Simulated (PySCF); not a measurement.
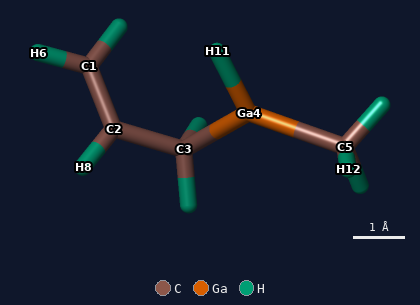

Fig. 1: The structure (stick view, seen at a tilt; atoms are numbered from 1 in the order of the input). Sticks mark near contacts. Bond lengths as drawn: C–C 1.33 to 1.48 Å, C–Ga 2.04 to 2.07 Å, C–H 1.08 to 1.10 Å and Ga–H 1.60 Å.

# NMR shielding calculation, with input and output: C$_{4}$H$_{9}$Ga

C$_{4}$H$_{9}$Ga, computed with GIAO PBE0/pcSseg-1 NMR shielding, non-relativistic, gas phase (PySCF 2.14.0).

The geometry comes from this level: GFN2-xTB. Figures and captions count atoms from 1; the log counts them from 0 in places.

Log
```
coarse grid: 50384 points
cycle   1  E = -2081.8594402088  dE = -3.698e-01  |g| = 1.041e+00  |ddm| = 3.298e+00
cycle   2  E = -2081.7889722576  dE =  7.047e-02  |g| = 1.231e+00  |ddm| = 1.282e+00
cycle   3  E = -2081.9801404270  dE = -1.912e-01  |g| = 7.103e-02  |ddm| = 7.973e-01
cycle   4  E = -2081.9806503788  dE = -5.100e-04  |g| = 2.235e-02  |ddm| = 5.788e-02
cycle   5  E = -2081.9807662929  dE = -1.159e-04  |g| = 3.284e-03  |ddm| = 2.030e-02
cycle   6  E = -2081.9807693662  dE = -3.073e-06  |g| = 6.916e-04  |ddm| = 4.616e-03
final grid: 106472 points
cycle   7  E = -2081.9808237409  dE = -7.945e-08  |g| = 6.262e-04  |ddm| = 2.011e-03
cycle   8  E = -2081.9808236807  dE =  6.011e-08  |g| = 7.992e-04  |ddm| = 1.445e-03
cycle   9  E = -2081.9808238449  dE = -1.642e-07  |g| = 1.610e-04  |ddm| = 7.611e-04
cycle  10  E = -2081.9808238511  dE = -6.145e-09  |g| = 2.647e-05  |ddm| = 1.548e-04
cycle  11  E = -2081.9808238512  dE = -1.678e-10  |g| = 4.032e-06  |ddm| = 2.152e-05
```

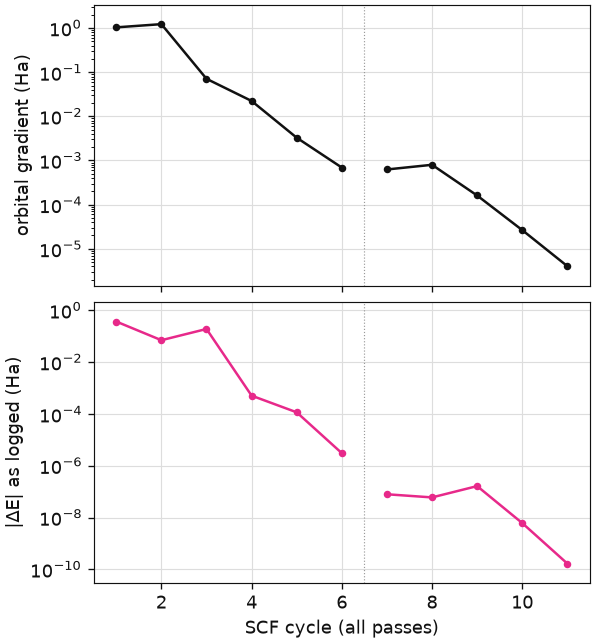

Fig. 2: Convergence of the self-consistent field: orbital gradient and size of the energy change against the SCF cycle. The dotted line marks the change from a coarse to the final integration grid. The first 6 cycles use a coarse grid, the final grid takes over at cycle 7, and the field converges after 11 cycles in all.

```
converged SCF energy = -2081.9808238512

GIAO shielding tensors (ppm)
atom      isotropic    diamagn.    paramagn.     s11        s22        s33       span
  0 C       67.960     254.177    -186.218    -45.224     91.303    157.799    203.023
  1 C       39.629     256.475    -216.846    -86.559     43.262    162.184    248.743
  2 C      151.978     253.359    -101.381    132.221    150.744    172.968     40.747
  3 Ga    1048.421    2639.058   -1590.636    888.392   1028.111   1228.760    340.368
  4 C      180.404     253.168     -72.764    159.803    187.682    193.727     33.924
  5 H       26.345      28.930      -2.585     23.235     25.699     30.100      6.865
  6 H       26.382      32.066      -5.684     22.442     25.969     30.736      8.295
  7 H       25.178      31.116      -5.938     22.867     24.971     27.696      4.829
  8 H       29.502      31.903      -2.402     25.377     28.619     34.509      9.131
  9 H       29.393      31.792      -2.398     25.448     28.838     33.894      8.445
 10 H       24.910      29.262      -4.352     20.823     21.199     32.710     11.887
 11 H       31.213      29.572       1.640     27.399     27.920     38.318     10.919
 12 H       31.155      29.451       1.704     27.165     28.031     38.270     11.105
 13 H       30.919      30.760       0.159     26.392     29.094     37.271     10.879
```

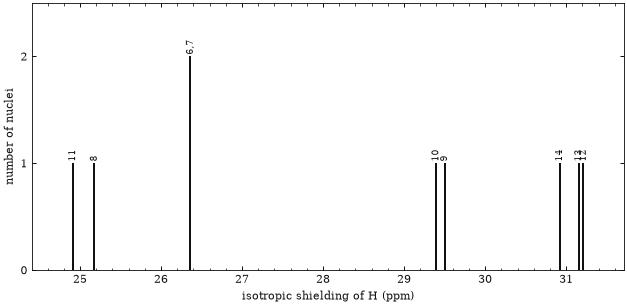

Fig. 3: Isotropic shieldings of the hydrogen nuclei in this fixed geometry, labelled by atom number; shielding grows to the right, so chemical shift grows to the left. The least shielded is H11 (24.9 ppm), the most shielded H12 (31.2 ppm).

This output came from the following input.

The input
```
{"job": {"xc": "PBE0", "basis": "pcSseg-1", "kind": "nmr", "pop": false}, "charge": 0, "multiplicity": 1}
C     -2.602694     0.456438    -0.280692
C     -1.816674    -0.609532    -0.195274
C     -0.472360    -0.696254    -0.816976
Ga     0.820372     0.370191     0.399771
C      2.854823     0.189033     0.461918
H     -3.570263     0.493521     0.190121
H     -2.307561     1.321387    -0.857631
H     -2.132748    -1.465344     0.391769
H     -0.465667    -0.217269    -1.802673
H     -0.137403    -1.731234    -0.939429
H      0.086915     1.429837     1.340772
H      3.195708    -0.180846     1.433195
H      3.346138     1.150846     0.289556
H      3.200735    -0.511247    -0.305327
```

The first line tells a small driver script what to run in PySCF; the rest is the geometry in Å.

Launch command:
```bash
OMP_NUM_THREADS=1 python <driver script> task.json out
```

Key numbers

- outcome: converged
- total energy: −2081.980824 hartree
- HOMO: −6.46 eV
- LUMO: −1.29 eV
- dipole moment: 1.11 D
- isotropic shielding, C: 39.6 to 180.4 ppm
- isotropic shielding, Ga: 1048.4 ppm
- isotropic shielding, H: 24.9 to 31.2 ppm
- hardware: 1 CPU thread, shared host
- wall time: 13 s
- peak memory: 0.88 GiB

Remarks

Spin–orbit coupling is left out, which matters for the heavy atoms.

Hardware used: one thread of Arm Neoverse V1. The machine was shared with other jobs.
